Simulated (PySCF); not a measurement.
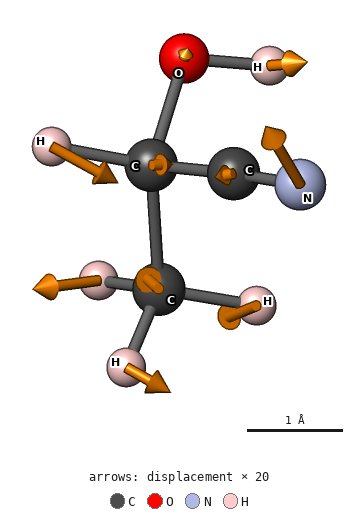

A relaxation of C3H5NO. The starting structure is drawn; orange arrows show the displacements, magnified 20 times. The two geometries are superimposed by the best rigid fit.

A ball-and-stick model, seen from a free direction.

The start comes from GFN2-xTB. Its atoms were then displaced at random by about 0.01 Å.

All numbers below come from PBE0-D3(BJ)/def2-TZVP geometry optimisation, gas phase (PySCF). 

Describe the change and its energy.

Answer. The N atom moves most after the best rigid fit: 0.052 Å. Largest moves by element: N 0.052 Å, H 0.045 Å, C 0.032 Å, O 0.007 Å. Among the contacts that change: C–N 1.123 → 1.150 Å, C–H 1.066 → 1.091 Å, C–H 1.119 → 1.094 Å, H–O 0.949 → 0.962 Å. Among the angles between lasting bonds that change: H–C–H 110.5° → 108.1°, H–C–H 106.8° → 109.0°. After 6 geometry steps the energy has fallen by 0.102 eV.

Timing: the PBE0-D3(BJ)/def2-TZVP geometry optimisation behind this (10 atoms in its input) took 2.1 min (wall time) on one thread of Arm Neoverse N1, with a peak memory of 0.71 GiB. The host was shared with other jobs, which can slow a run.
